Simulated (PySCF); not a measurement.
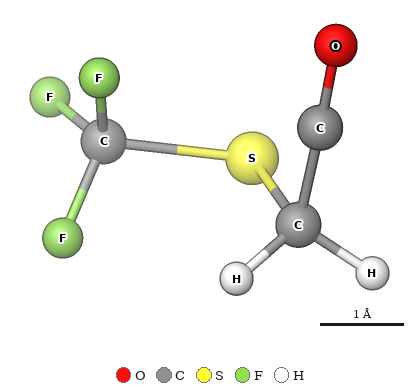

*The input geometry (ball-and-stick view, seen at a tilt).*

Bond lengths as drawn: C–C 1.39 Å, C–F 1.30 to 1.33 Å, C–H 1.10 Å, C–O 1.12 Å and C–S 1.87 to 1.89 Å.

**Run report: C3H2F3OS (charge +1), spin–spin coupling calculation**

C3H2F3OS, charge +1, SMILES [O+]#CCSC(F)(F)F, computed with PBE0/pcSseg-0 indirect spin-spin coupling, non-relativistic, gas phase (PySCF 2.14.0).

The geometry comes from this level: GFN2-xTB.

### Input file
```
{"job": {"kind": "j", "xc": "PBE0", "basis": "pcSseg-0"}, "charge": 1, "multiplicity": 1}
O     -1.427274     1.230882     1.752659
C     -1.381589     0.499823     0.906065
C     -1.221865    -0.456772    -0.091267
S      0.394620    -1.143573     0.553335
C      1.522260     0.078904    -0.338517
F      1.283158     0.020553    -1.635386
F      1.220279     1.304922     0.077825
F      2.762073    -0.205380    -0.073341
H     -1.161711    -0.074431    -1.119219
H     -1.981069    -1.250274    -0.054683
```

The first line tells a small driver script what to run in PySCF; the rest is the geometry in Å.

Machine: 1 CPU thread, shared host.

Launched with:
```bash
OMP_NUM_THREADS=1 python <driver script> task.json out
```

### The program's output
```
coarse grid: 10472 points
cycle   1  E = -885.6154593200  dE =  1.981e+00  |g| = 1.111e+00  |ddm| = 3.660e+00
cycle   2  E = -884.8598842272  dE =  7.556e-01  |g| = 2.375e+00  |ddm| = 3.409e+00
cycle   3  E = -885.8779665093  dE = -1.018e+00  |g| = 4.213e-01  |ddm| = 1.839e+00
cycle   4  E = -885.9113305224  dE = -3.336e-02  |g| = 7.102e-02  |ddm| = 3.772e-01
cycle   5  E = -885.9122513109  dE = -9.208e-04  |g| = 1.688e-02  |ddm| = 1.008e-01
cycle   6  E = -885.9123017572  dE = -5.045e-05  |g| = 5.234e-03  |ddm| = 2.571e-02
cycle   7  E = -885.9123060131  dE = -4.256e-06  |g| = 1.363e-03  |ddm| = 5.385e-03
final grid: 102136 points
cycle   8  E = -885.8512494728  dE = -1.088e-05  |g| = 8.517e-03  |ddm| = 2.617e-02
cycle   9  E = -885.8512001857  dE =  4.929e-05  |g| = 1.836e-02  |ddm| = 2.104e-02
cycle  10  E = -885.8512627710  dE = -6.259e-05  |g| = 1.961e-03  |ddm| = 1.419e-02
cycle  11  E = -885.8512635725  dE = -8.015e-07  |g| = 2.410e-04  |ddm| = 2.499e-03
cycle  12  E = -885.8512635899  dE = -1.744e-08  |g| = 7.015e-05  |ddm| = 5.499e-04
cycle  13  E = -885.8512635909  dE = -9.547e-10  |g| = 2.849e-05  |ddm| = 1.101e-04
```

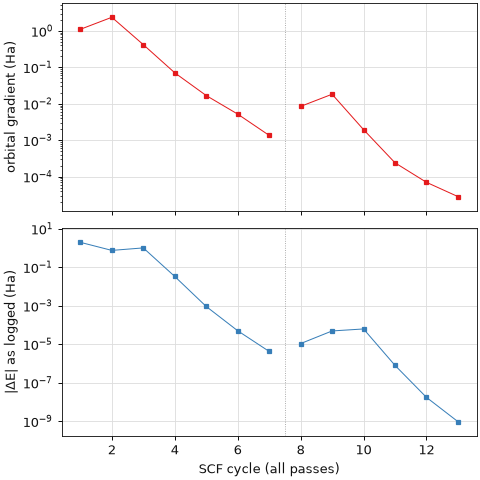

*Convergence of the self-consistent field: orbital gradient and size of the energy change against the SCF cycle. The dotted line marks the change from a coarse to the final integration grid.*

The first 7 cycles use a coarse grid, the final grid takes over at cycle 8, and the field converges after 13 cycles in all.

```
converged SCF energy = -885.8512635909

Indirect spin-spin couplings (Hz)
  i      j    bonds     total        FC       PSO       DSO        SD
  0 O    1 C    1     18.285    12.040     6.314    -0.068         -
  0 O    2 C    2     11.349     9.907     1.362     0.081         -
  0 O    4 C    4      0.612     0.581     0.027     0.004         -
  0 O    5 F    5     -1.904    -0.502    -1.354     0.119    -0.167
  0 O    6 F    5     -4.519    -2.431    -1.557    -0.092    -0.439
  0 O    8 H    3     -4.538    -4.597    -0.190     0.249         -
  0 O    9 H    3     -5.285    -5.369    -0.173     0.257         -
  1 C    2 C    1    136.352   139.416    -3.383     0.319         -
  1 C    3 S    2      2.286     3.508    -1.252     0.030         -
  1 C    4 C    3     -0.164    -0.192    -0.048     0.076         -
  1 C    5 F    4     -0.337    -0.641     0.517    -0.005    -0.208
  1 C    6 F    4      0.571     0.428     0.079     0.390    -0.326
  1 C    7 F    4     -0.721    -0.806     0.335    -0.208    -0.041
  1 C    8 H    2     -7.200    -7.062    -0.172     0.035         -
  1 C    9 H    2    -10.449   -10.303    -0.168     0.022         -
  2 C    3 S    1    -34.502   -37.620     3.066     0.052         -
  2 C    4 C    2     -3.495    -3.519    -0.072     0.097         -
  2 C    5 F    3     10.361    10.956    -0.827     0.209     0.023
  2 C    6 F    3      4.420     4.786    -0.535     0.153     0.017
  2 C    7 F    3      3.414     3.362     0.426    -0.323    -0.051
  2 C    8 H    1    177.448   175.663     0.687     1.099         -
  2 C    9 H    1    175.835   174.067     0.753     1.015         -
  3 S    4 C    1    -42.544   -40.928    -1.704     0.088         -
  3 S    5 F    2      7.117     3.989    -4.875     0.020     7.983
  3 S    6 F    2     -0.316    -0.759    -7.309     0.026     7.725
  3 S    7 F    2     29.524    34.176    -8.284     0.022     3.610
  3 S    8 H    2      3.951     3.327     0.639    -0.014         -
  3 S    9 H    2      6.839     6.038     0.809    -0.008         -
  4 C    5 F    1   -601.683  -555.647   -51.140     1.750     3.354
  4 C    6 F    1   -572.155  -533.993   -44.666     1.769     4.735
  4 C    7 F    1   -643.811  -589.035   -58.201     1.737     1.688
  4 C    8 H    3      6.367     6.108    -0.146     0.404         -
  4 C    9 H    3      8.419     8.575     0.075    -0.231         -
  5 F    6 F    2    127.472   167.926   -95.102     0.254    54.395
  5 F    7 F    2    123.461   152.978   -76.150    -0.045    46.678
  5 F    8 H    4      4.391     3.027    -0.581     1.982    -0.038
  5 F    9 H    4     -0.376     0.465     0.032    -0.671    -0.203
  6 F    7 F    2    160.968   164.116   -54.885     0.053    51.684
  6 F    8 H    4      1.264     0.569     0.192     0.691    -0.187
  6 F    9 H    4     -1.923    -1.039     0.686    -1.268    -0.302
  7 F    8 H    4     -0.543     0.682     0.101    -1.214    -0.112
  7 F    9 H    4      1.436     2.175     0.616    -1.481     0.126
  8 H    9 H    2    -17.442   -16.890     1.090    -1.643         -
```

### Summary

```json
{"quantity": "outcome", "value": "converged"}
{"quantity": "total energy", "value": "−885.851264 hartree"}
{"quantity": "HOMO", "value": "−14.24 eV"}
{"quantity": "LUMO", "value": "−8.71 eV"}
{"quantity": "wall time", "value": "8.3 s"}
{"quantity": "peak memory", "value": "0.59 GiB"}
```

### Notes

Settings chosen away from the usual ones: PBE0/pcSseg-0.

Hardware used: one thread of Intel Xeon Platinum 8488C. The machine was shared with other jobs.
